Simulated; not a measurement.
# (12,0) C nanotube: bands under strain, part 3 of 3

What gap, if any, does the (12,0) C nanotube have, and how does it change under strain?

DFT PBE, plane waves, PAW; relaxation of a wire's period (the session's first sound run).

So far, band gap (eV): step 3 (the wire at its relaxed period) 0.0421; step 4 (relaxing the atoms, period over the relaxed period 0.96, k-mesh …) 0.552.

## (5) At a strained period, period over the relaxed period 0.98, k-mesh 1×1×15

Level of this step: DFT PBE, plane waves, PAW; relaxation at a fixed period.

The period is set to 0.98 times the relaxed one and the atoms relax within it: strain changes bond lengths and angles, which shifts the bands against each other. Against the first PBE run of this kind, the mesh along the wire has 15 points against 19.

The cell differs from the one that the last finished run ended in (c 4.101 → 4.186 Å).

input.yaml reads:

```yaml
crystal:
  lattice:
    - [16.195, 0.0, 0.0]
    - [0.0, 16.195, 0.0]
    - [0.0, 0.0, 4.1861002888]
  atoms:
    - { symbol: C, position: [0.20744373, 0.499989021, 0.000250365] }
    - { symbol: C, position: [0.246644655, 0.646256389, 0.000247584] }
    - { symbol: C, position: [0.246644655, 0.353721652, 0.000247584] }
    - { symbol: C, position: [0.353721652, 0.753333386, 0.000247584] }
    - { symbol: C, position: [0.353721652, 0.246644655, 0.000247584] }
    - { symbol: C, position: [0.499989021, 0.792534311, 0.000250365] }
    - { symbol: C, position: [0.499989021, 0.20744373, 0.000250365] }
    - { symbol: C, position: [0.646256389, 0.753333386, 0.000247584] }
    - { symbol: C, position: [0.646256389, 0.246644655, 0.000247584] }
    - { symbol: C, position: [0.753333386, 0.646256389, 0.000247584] }
    - { symbol: C, position: [0.753333386, 0.353721652, 0.000247584] }
    - { symbol: C, position: [0.792534311, 0.499989021, 0.000250365] }
    - { symbol: C, position: [0.20744373, 0.499989021, 0.333082968] }
    - { symbol: C, position: [0.246644655, 0.646256389, 0.33308575] }
    - { symbol: C, position: [0.246644655, 0.353721652, 0.33308575] }
    - { symbol: C, position: [0.353721652, 0.753333386, 0.33308575] }
    - { symbol: C, position: [0.353721652, 0.246644655, 0.33308575] }
    - { symbol: C, position: [0.499989021, 0.792534311, 0.333082968] }
    - { symbol: C, position: [0.499989021, 0.20744373, 0.333082968] }
    - { symbol: C, position: [0.646256389, 0.753333386, 0.33308575] }
    - { symbol: C, position: [0.646256389, 0.246644655, 0.33308575] }
    - { symbol: C, position: [0.753333386, 0.646256389, 0.33308575] }
    - { symbol: C, position: [0.753333386, 0.353721652, 0.33308575] }
    - { symbol: C, position: [0.792534311, 0.499989021, 0.333082968] }
    - { symbol: C, position: [0.217416282, 0.575703771, 0.500247609] }
    - { symbol: C, position: [0.217416282, 0.424274271, 0.500247609] }
    - { symbol: C, position: [0.293134866, 0.706843176, 0.500250263] }
    - { symbol: C, position: [0.293134866, 0.293134866, 0.500250263] }
    - { symbol: C, position: [0.424274271, 0.782561759, 0.500247609] }
    - { symbol: C, position: [0.424274271, 0.217416282, 0.500247609] }
    - { symbol: C, position: [0.575703771, 0.782561759, 0.500247609] }
    - { symbol: C, position: [0.575703771, 0.217416282, 0.500247609] }
    - { symbol: C, position: [0.706843176, 0.706843176, 0.500250263] }
    - { symbol: C, position: [0.706843176, 0.293134866, 0.500250263] }
    - { symbol: C, position: [0.782561759, 0.575703771, 0.500247609] }
    - { symbol: C, position: [0.782561759, 0.424274271, 0.500247609] }
    - { symbol: C, position: [0.217416282, 0.575703771, 0.833085724] }
    - { symbol: C, position: [0.217416282, 0.424274271, 0.833085724] }
    - { symbol: C, position: [0.293134866, 0.706843176, 0.833083071] }
    - { symbol: C, position: [0.293134866, 0.293134866, 0.833083071] }
    - { symbol: C, position: [0.424274271, 0.782561759, 0.833085724] }
    - { symbol: C, position: [0.424274271, 0.217416282, 0.833085724] }
    - { symbol: C, position: [0.575703771, 0.782561759, 0.833085724] }
    - { symbol: C, position: [0.575703771, 0.217416282, 0.833085724] }
    - { symbol: C, position: [0.706843176, 0.706843176, 0.833083071] }
    - { symbol: C, position: [0.706843176, 0.293134866, 0.833083071] }
    - { symbol: C, position: [0.782561759, 0.575703771, 0.833085724] }
    - { symbol: C, position: [0.782561759, 0.424274271, 0.833085724] }
kpoints:
  mp_grid: { grid: [1, 1, 15] }
  band_path: { path: ["Γ", Z], npoints: 90 }
scf:
  occupations: { method: fermi_dirac, width: 0.05 }
hamiltonian:
  xc: pbe
relax:
  max_steps: 40
  f_tol: 0.02
output:
  stress: true
```

Command:

```sh
dft run input.yaml --threads 4 --pin off --max-ram 16384MiB --backend cpu --events-out ev --progress --plain --runs-dir out
```

Numbers of over 12 decimals in the logs are rounded to 6 here.

Log:

```text
[...]
Crystal: 48 atoms, lattice volume = 1097.922 Å³
Basis set: ecut = 420 eV, 21277 PW (Γ), exchange–correlation on 240×240×60 points (8 copies of the dense FFT grid, shifted against one another)
Bands: 144, of which v1, the nominal top of the filled ones, is band 96 counted from 1 (95 counted from 0)
Symmetry: 16 space group operations
[...]
- { symbol: C, position: [0.499989, 0.793831, -0.000376372] }
    - { symbol: C, position: [0.499989, 0.206147, -0.000376372] }
    - { symbol: C, position: [0.646908, 0.754459, -0.000376792] }
[...]
- { symbol: C, position: [0.707763, 0.707763, 0.833709] }
    - { symbol: C, position: [0.707763, 0.292215, 0.833709] }
    - { symbol: C, position: [0.783816, 0.576041, 0.833709] }
    - { symbol: C, position: [0.783816, 0.423938, 0.833709] }
[key lines of the parts left out:]
SCF converged after 2 iterations
Free energy (F): -12040.434799 eV
Fermi energy:    0.176248 eV
P = ⅓ Tr σ = 2.5893 GPa (25.893 kbar)
```

It took 6.4 min on 4 threads of Arm Neoverse V1, shared host; peak memory 7.7 GiB.

Relaxation path:

```csv
step,energy less that of the first step (eV),largest force component (eV/Å)
1,0.0000,0.2627
2,-0.0355,0.1207
3,-0.0402,0.0105
4,-0.0402,0.0105
```

Forces are held to the 16 operations that the run works with; a distortion that breaks them can't arise in this run.

The atoms that moved most (Å):

```csv
atom,dx,dy,dz,length
C8,0.011,0.018,-0.003,0.021
C10,0.018,0.011,-0.003,0.021
C22,0.018,0.011,0.003,0.021
C20,0.011,0.018,0.003,0.021
C11,0.018,-0.011,-0.003,0.021
C4,-0.011,0.018,-0.003,0.021
C16,-0.011,0.018,0.003,0.021
C23,0.018,-0.011,0.003,0.021
```

Electronic bands along the path, in eV, zero at the Fermi level; v1 is the highest filled band, c1 the lowest empty one:

| point | v4 | v3 | v2 | v1 | c1 | c2 | c3 | c4 |
| --- | --- | --- | --- | --- | --- | --- | --- | --- |
| Γ | -0.90 | -0.90 | -0.15 | -0.15 | 0.15 | 0.15 | 0.68 | 0.68 |
| Z | -2.88 | -2.88 | -2.40 | -2.39 | 1.74 | 1.75 | 2.35 | 2.35 |

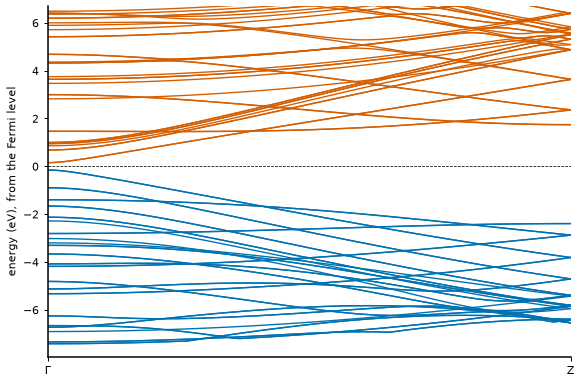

Electronic bands along the path; lines of filled and empty bands in two colours.

The gap is 0.304 eV, against 0.0421 eV under PBE at the relaxed period.

## (6) Strain along the wire, period over the relaxed period 1.02, k-mesh 1×1×14

The period is set to 1.02 times the relaxed one and the atoms relax within it: strain changes bond lengths and angles, which shifts the bands against each other. Against the first PBE run of this kind, the mesh along the wire has 14 points against 19.

The cell differs from the one that the last finished run ended in (c 4.186 → 4.357 Å).

input.yaml: that of step 5 with these lines changed.

```diff
@@ -4,3 +4,3 @@
     - [0.0, 16.195, 0.0]
-    - [0.0, 0.0, 4.1861002888]
+    - [0.0, 0.0, 4.356961525]
   atoms:
@@ -55,3 +55,3 @@
 kpoints:
-  mp_grid: { grid: [1, 1, 15] }
+  mp_grid: { grid: [1, 1, 14] }
   band_path: { path: ["Γ", Z], npoints: 90 }
```

Log:

```text
[...]
Crystal: 48 atoms, lattice volume = 1142.735 Å³
Basis set: ecut = 420 eV, 22327 PW (Γ), exchange–correlation on 240×240×60 points (8 copies of the dense FFT grid, shifted against one another)
Bands: 144, of which v1, the nominal top of the filled ones, is band 96 counted from 1 (95 counted from 0)
Symmetry: 16 space group operations
[...]
- { symbol: C, position: [0.499989, 0.791366, 0.000579172] }
    - { symbol: C, position: [0.499989, 0.208612, 0.000579172] }
    - { symbol: C, position: [0.645673, 0.752323, 0.000577075] }
[...]
- { symbol: C, position: [0.706018, 0.706018, 0.832755] }
    - { symbol: C, position: [0.706018, 0.293960, 0.832755] }
    - { symbol: C, position: [0.781435, 0.575402, 0.832756] }
    - { symbol: C, position: [0.781435, 0.424576, 0.832756] }
[key lines of the parts left out:]
SCF converged after 6 iterations
Free energy (F): -12040.466589 eV
Fermi energy:    -0.073751 eV
P = ⅓ Tr σ = -2.3524 GPa (-23.524 kbar)
```

Wall time 6.6 min (4 threads); peak memory 8 GiB; 26 min of CPU time.

Step by step:

```csv
step,energy less that of the first step (eV),largest force component (eV/Å)
1,0.0000,0.1077
2,-0.0227,0.0366
3,-0.0240,0.0068
```

The run keeps the 16 symmetry operations that it works with, so distortions that break them were not tested.

The atoms that moved most (Å):

```csv
atom,dx,dy,dz,length
C1,0.019,0.000,0.001,0.019
C7,0.000,0.019,0.001,0.019
C13,0.019,0.000,-0.001,0.019
C19,0.000,0.019,-0.001,0.019
C12,-0.019,0.000,0.001,0.019
C6,0.000,-0.019,0.001,0.019
C18,0.000,-0.019,-0.001,0.019
C24,-0.019,0.000,-0.001,0.019
```

The electronic bands at the labelled points (eV, zero at the Fermi level; v1 is the highest filled band, c1 the lowest empty one):

```csv
point,v4,v3,v2,v1,c1,c2,c3,c4
Γ,-1.07,-1.07,-0.11,-0.11,0.11,0.11,0.85,0.85
Z,-2.63,-2.63,-2.12,-2.11,1.73,1.74,2.36,2.36
```

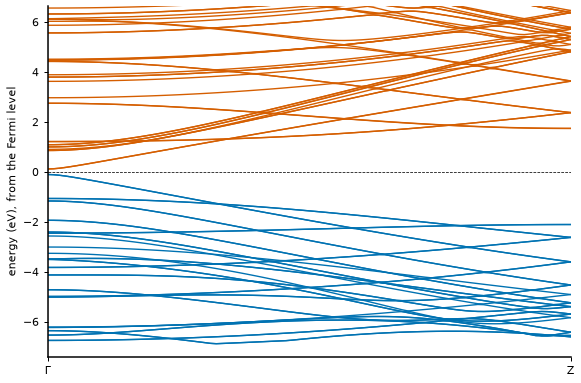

Electronic bands along the path; lines of filled and empty bands in two colours.

The gap is 0.220 eV, against 0.0421 eV under PBE at the relaxed period.

## (7) Strain along the wire, period over the relaxed period 1.04, k-mesh 1×1×14

The period is set to 1.04 times the relaxed one and the atoms relax within it: strain changes bond lengths and angles, which shifts the bands against each other. Against the first PBE run of this kind, the mesh along the wire has 14 points against 19.

The cell differs from the one that the last finished run ended in (c 4.357 → 4.442 Å).

input.yaml: that of step 6 with these lines changed.

```diff
@@ -4,3 +4,3 @@
     - [0.0, 16.195, 0.0]
-    - [0.0, 0.0, 4.356961525]
+    - [0.0, 0.0, 4.4423921432]
   atoms:
```

Log:

```text
[...]
Crystal: 48 atoms, lattice volume = 1165.142 Å³
Basis set: ecut = 420 eV, 22735 PW (Γ), exchange–correlation on 240×240×60 points (8 copies of the dense FFT grid, shifted against one another)
Bands: 144, of which v1, the nominal top of the filled ones, is band 96 counted from 1 (95 counted from 0)
Symmetry: 16 space group operations
[...]
- { symbol: C, position: [0.499989, 0.790474, 0.000807565] }
    - { symbol: C, position: [0.499989, 0.209504, 0.000807565] }
    - { symbol: C, position: [0.645227, 0.751550, 0.000806589] }
[...]
- { symbol: C, position: [0.705386, 0.705386, 0.832527] }
    - { symbol: C, position: [0.705386, 0.294592, 0.832527] }
    - { symbol: C, position: [0.780573, 0.575170, 0.832527] }
    - { symbol: C, position: [0.780573, 0.424808, 0.832527] }
[key lines of the parts left out:]
SCF converged after 6 iterations
Free energy (F): -12039.009942 eV
Fermi energy:    -0.191573 eV
P = ⅓ Tr σ = -4.5394 GPa (-45.394 kbar)
```

Run time: 6.7 min. Hardware: 4 threads; peak memory 8.1 GiB; 26 min of CPU time.

Relaxation path:

```csv
step,energy less that of the first step (eV),largest force component (eV/Å)
1,0.0000,0.1657
2,-0.0704,0.0514
3,-0.0732,0.0113
```

Forces are held to the 16 operations that the run works with; a distortion that breaks them can't arise in this run.

The atoms that moved most (Å):

```
atom      dx      dy      dz  length
  C1   0.033   0.000   0.002   0.033
  C7   0.000   0.033   0.002   0.033
 C13   0.033   0.000  -0.002   0.033
 C19   0.000   0.033  -0.002   0.033
 C12  -0.033   0.000   0.002   0.033
  C6   0.000  -0.033   0.002   0.033
 C18   0.000  -0.033  -0.002   0.033
 C24  -0.033   0.000  -0.002   0.033
```

The gap is 0.465 eV, against 0.0421 eV under PBE at the relaxed period.

## (8) At a strained period, period over the relaxed period 1.06, k-mesh 1×1×14

The period is set to 1.06 times the relaxed one and the atoms relax within it: strain changes bond lengths and angles, which shifts the bands against each other. Against the first PBE run of this kind, the mesh along the wire has 14 points against 19.

The cell differs from the one that the last finished run ended in (c 4.442 → 4.528 Å).

input.yaml: that of step 7 with these lines changed.

```diff
@@ -4,3 +4,3 @@
     - [0.0, 16.195, 0.0]
-    - [0.0, 0.0, 4.4423921432]
+    - [0.0, 0.0, 4.5278227613]
   atoms:
```

Log:

```text
[...]
Crystal: 48 atoms, lattice volume = 1187.548 Å³
Basis set: ecut = 420 eV, 23239 PW (Γ), exchange–correlation on 240×240×64 points (8 copies of the dense FFT grid, shifted against one another)
Bands: 144, of which v1, the nominal top of the filled ones, is band 96 counted from 1 (95 counted from 0)
Symmetry: 16 space group operations
[...]
- { symbol: C, position: [0.499989, 0.790205, 0.000773469] }
    - { symbol: C, position: [0.499989, 0.209773, 0.000773469] }
    - { symbol: C, position: [0.645095, 0.751321, 0.000770887] }
[...]
- { symbol: C, position: [0.705198, 0.705198, 0.832561] }
    - { symbol: C, position: [0.705198, 0.294780, 0.832561] }
    - { symbol: C, position: [0.780316, 0.575102, 0.832563] }
    - { symbol: C, position: [0.780316, 0.424876, 0.832563] }
[key lines of the parts left out:]
SCF converged after 3 iterations
Free energy (F): -12036.675166 eV
Fermi energy:    -0.308552 eV
P = ⅓ Tr σ = -6.7167 GPa (-67.167 kbar)
```

Elapsed: 6.5 min, on 4 threads; peak memory 8.3 GiB.

Electronic bands along the path, in eV, zero at the Fermi level; v1 is the highest filled band, c1 the lowest empty one:

| point | v4 | v3 | v2 | v1 | c1 | c2 | c3 | c4 |
| --- | --- | --- | --- | --- | --- | --- | --- | --- |
| Γ | -0.78 | -0.78 | -0.35 | -0.35 | 0.35 | 0.35 | 0.94 | 0.97 |
| Z | -2.39 | -2.39 | -1.85 | -1.84 | 1.68 | 1.68 | 2.32 | 2.32 |

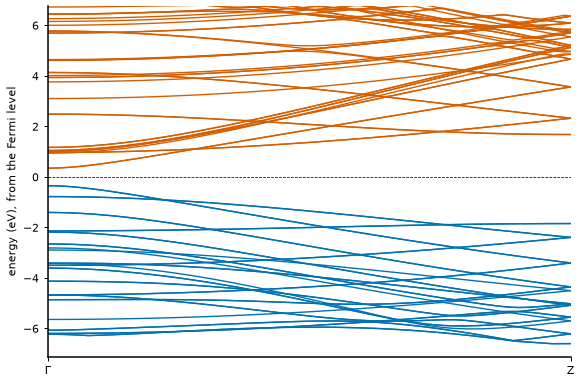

Electronic bands along the path; lines of filled and empty bands in two colours.

The gap is 0.693 eV, against 0.0421 eV under PBE at the relaxed period.

## (9) The series together

Times are for 4 threads of Arm Neoverse V1, shared host. The series side by side:

| no. | period over the relaxed period | k-mesh | free energy less the lowest (eV) | pressure (GPa) | band gap (eV) | time | memory (GiB) |
| --- | --- | --- | --- | --- | --- | --- | --- |
| 1 | 0.96 | 1×1×15 | 1.718 | 5.484 | 0.5517 | 6.3 min | 7.6 |
| 2 | 0.98 | 1×1×15 | 0.03179 | 2.589 | 0.3044 | 6.4 min | 7.7 |
| 3 | 1.02 | 1×1×14 | 0 | -2.352 | 0.2202 | 6.6 min | 8.0 |
| 4 | 1.04 | 1×1×14 | 1.457 | -4.539 | 0.4649 | 6.7 min | 8.1 |
| 5 | 1.06 | 1×1×14 | 3.791 | -6.717 | 0.6928 | 6.5 min | 8.3 |

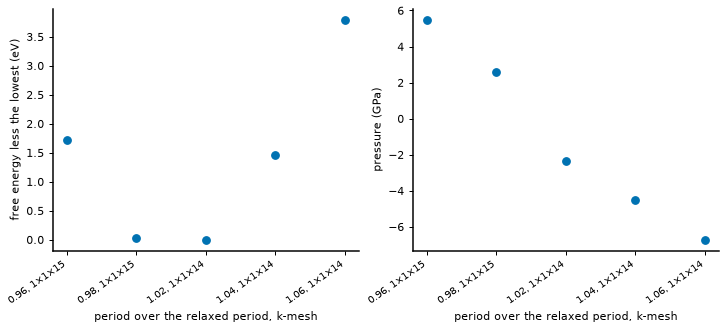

The series as plots.

## (10) Results

```yaml
cell_length_pbe: 4.272 Å
gap_pbe: 0.0421 eV
gap_period_scaled_by_0p96: 0.552 eV
gap_period_scaled_by_0p98: 0.304 eV
gap_period_scaled_by_1p02: 0.220 eV
gap_period_scaled_by_1p04: 0.465 eV
gap_period_scaled_by_1p06: 0.693 eV
```

What this shows: Under PBE the cell's length is 4.27 Å, and a gap of 0.04 eV makes it a semiconductor. Strain matters: under PBE the gap goes from 0.04 eV to 0.552 eV at 0.96 times the period, 0.304 eV at 0.98 times the period, 0.220 eV at 1.02 times the period, 0.465 eV at 1.04 times the period and 0.693 eV at 1.06 times the period. Where the gap is under about 0.35 eV, the smearing of 0.05 eV partly fills the band edges in the SCF.

[Logs are printed without paths, hosts, clocks, repeated set-up lines and the standing remarks that a program may print on its own settings, such as how far it seeks lower states.]

[Hosts, paths, dates, database ids (printed as entryN), source tags and the programs' standing remarks are cut or masked in the printed files.]
